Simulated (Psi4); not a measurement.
# PBE/def2-TZVP (sweep point 5) run of C2H2BF (SMILES C#CBF)

What is the vertical ionisation energy of C2H2BF at PBE/def2-TZVP (sweep point 5)? Input form: a Python script.

The calculation is run with Psi4 1.11.

4 further runs of the same task are left out: 4 set aside as unsound or not needed.

## 1. Starting point

The species is C2H2BF (6 atoms), meant as a singlet with charge 0. As SMILES, `C#CBF`. Geometry: relaxed at PBE0-D4/def2-TZVP.

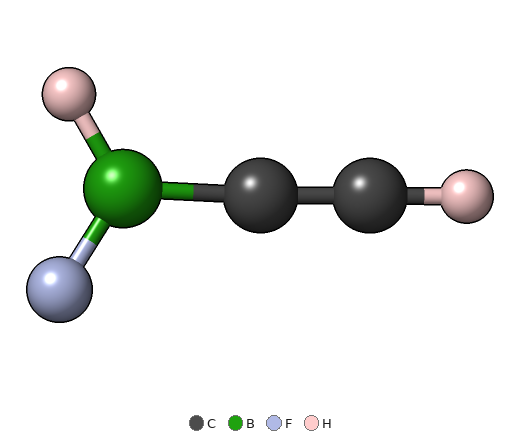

The structure, seen from a chosen angle (carbon dark grey, boron green, fluorine light blue, hydrogen pink).

## 2. The energy at PBE/def2-TZVP (sweep point 5)

Input file run.py:

```python
import psi4

psi4.set_memory('1600 MB')
psi4.set_num_threads(1)
psi4.set_output_file('run.log', False)

m = psi4.geometry("""
0 1
C     -0.021100     0.988400    -1.258500
C      0.000900     0.222400    -0.327200
B      0.026000    -0.684600     0.891800
F      0.064900    -1.994400     0.729000
H     -0.040400     1.658500    -2.087600
H      0.011700    -0.254300     2.006400
symmetry c1
""")

psi4.set_options({
    'basis': 'def2-TZVP',
    'puream': True,
    'scf_type': 'pk',
    'dft_radial_points': 75,
    'dft_spherical_points': 302,
})

E, wfn = psi4.energy('pbe', return_wfn=True)
print('E =', round(E, 9))
```

On the command line:

```sh
python run.py
```

run.log:

```text
[...]
  Running in c1 symmetry.
[...]
  Nuclear repulsion =   82.590252321099513
[...]
  Multiplicity = 1
[...]
  Nalpha       = 14
  Nbeta        = 14
[...]
    Number of basis functions: 136
[...]
   @RKS iter   1:  -201.59742564508335   -4.25213e-01   5.91475e-03 DIIS/ADIIS
[...]
   @RKS iter   9:  -201.93201531652340   -1.92620e-07   7.72385e-07 DIIS
[...]
    Orbital Energies [Eh]
    ---------------------
    Doubly Occupied:
       1A    -24.274981     2A     -9.910727     3A     -9.889283
       4A     -6.571473     5A     -1.122154     6A     -0.697352
       7A     -0.538725     8A     -0.493757     9A     -0.442946
      10A     -0.420974    11A     -0.411864    12A     -0.309143
      13A     -0.285493    14A     -0.271225
[...]
  @RKS Final Energy:  -201.93201531652340
   => Energetics <=
    Nuclear Repulsion Energy =             82.5902523210995128
    One-Electron Energy =                -439.2959542274223850
    Two-Electron Energy =                 180.6022508696275679
    DFT Exchange-Correlation Energy =     -25.8285642798281110
    Empirical Dispersion Energy =           0.0000000000000000
    VV10 Nonlocal Energy =                  0.0000000000000000
    Total Energy =                       -201.9320153165234046
[...]
 Multipole Moments:
 ------------------------------------------------------------------------------------
     Multipole            Electronic (a.u.)      Nuclear  (a.u.)        Total (a.u.)
 ------------------------------------------------------------------------------------
 L = 1.  Multiply by 2.5417464519 to convert [e a0] to [Debye]
 Dipole X            :          0.0971179           -0.1124325           -0.0153146
 Dipole Y            :         -3.3165945            3.8390780            0.5224836
 Dipole Z            :          1.3110125           -1.6125021           -0.3014896
 Magnitude           :                                                    0.6034232
[...]
```

Standard output:

```text
E = -201.932015317
```

Wall time 9 s (1 thread of AMD EPYC 9R45 (Zen 5), shared host); peak memory 0.96 GiB.

## 3. The doublet cation

Input file job.py:

```python
import psi4

psi4.set_memory(1600000000)
psi4.set_num_threads(1)
psi4.core.set_output_file('psi4.out', False)

mol = psi4.geometry("""
1 2
C     -0.021100     0.988400    -1.258500
C      0.000900     0.222400    -0.327200
B      0.026000    -0.684600     0.891800
F      0.064900    -1.994400     0.729000
H     -0.040400     1.658500    -2.087600
H      0.011700    -0.254300     2.006400
symmetry c1
""")

psi4.set_options({
    'basis': 'def2-TZVP',
    'reference': 'uks',
    'puream': True,
    'scf_type': 'pk',
    'dft_radial_points': 75,
    'dft_spherical_points': 302,
    'maxiter': 150,
})

e_tot = psi4.energy("pbe")
print(f'pbe energy: {e_tot:.10f} Eh')
```

On the command line:

```sh
python job.py
```

psi4.out:

```text
[...]
  Running in c1 symmetry.
[...]
  Nuclear repulsion =   82.590252321099513
[...]
  Multiplicity = 2
[...]
  Nalpha       = 14
  Nbeta        = 13
[...]
    Number of basis functions: 136
[...]
   @UKS iter   1:  -201.15793833075207    1.42741e-02   5.64800e-03 DIIS/ADIIS
[...]
   @UKS iter  13:  -201.52781012208905   -2.90058e-08   4.39036e-07 DIIS
[...]
   @S^2 Observed:                7.529072292E-01
[...]
    Orbital Energies [Eh]
    ---------------------
    Alpha Occupied:
       1A    -24.516749     2A    -10.231335     3A    -10.209555
       4A     -6.837596     5A     -1.356731     6A     -1.016099
       7A     -0.809459     8A     -0.753602     9A     -0.702300
      10A     -0.672578    11A     -0.641020    12A     -0.588336
      13A     -0.571519    14A     -0.564801
    Alpha Virtual:
      15A     -0.360062    16A     -0.316917    17A     -0.208831
      18A     -0.158913    19A     -0.146151    20A     -0.128075
      21A     -0.100306    22A     -0.070626    23A     -0.061203
      24A     -0.030406    25A     -0.013815    26A      0.008727
[...]
  @UKS Final Energy:  -201.52781012208905
   => Energetics <=
    Nuclear Repulsion Energy =             82.5902523210995128
    One-Electron Energy =                -431.7364402218239547
    Two-Electron Energy =                 173.1232152326276150
    DFT Exchange-Correlation Energy =     -25.5048374539922165
    Empirical Dispersion Energy =           0.0000000000000000
    VV10 Nonlocal Energy =                  0.0000000000000000
    Total Energy =                       -201.5278101220890505
[...]
 Multipole Moments:
 ------------------------------------------------------------------------------------
     Multipole            Electronic (a.u.)      Nuclear  (a.u.)        Total (a.u.)
 ------------------------------------------------------------------------------------
 L = 1.  Multiply by 2.5417464519 to convert [e a0] to [Debye]
 Dipole X            :          0.0590546           -0.1124325           -0.0533779
 Dipole Y            :         -2.0183430            3.8390780            1.8207350
 Dipole Z            :          0.9490092           -1.6125021           -0.6634929
 Magnitude           :                                                    1.9385944
[...]
```

The script printed:

```text
pbe energy: -201.5278101221 Eh
```

It took 16 s on 1 thread of AMD EPYC 9R45 (Zen 5), shared host; peak memory 0.96 GiB.

## 4. Outcome

Level: PBE/def2-TZVP (sweep point 5).

```
                                          quantity          value
                      singlet C2H2BF: total energy  -201.93202 Eh
                     singlet C2H2BF: dipole moment         1.53 D
                       singlet C2H2BF: HOMO energy       -7.38 eV
                       singlet C2H2BF: LUMO energy       -2.85 eV
                     singlet C2H2BF: HOMO–LUMO gap        4.53 eV
                      doublet cation: total energy  -201.52781 Eh
doublet cation: HOMO energy (highest over α and β)      -15.07 eV
 doublet cation: LUMO energy (lowest over α and β)      -14.54 eV
                              doublet cation: ⟨S²⟩          0.753
vertical ionisation energy (to the doublet cation)      10.999 eV
```

In words: The vertical ionisation energy comes to 11.00 eV (254 kcal/mol). The negative HOMO energy of the first species, 7.38 eV, lies 3.62 eV below that difference.
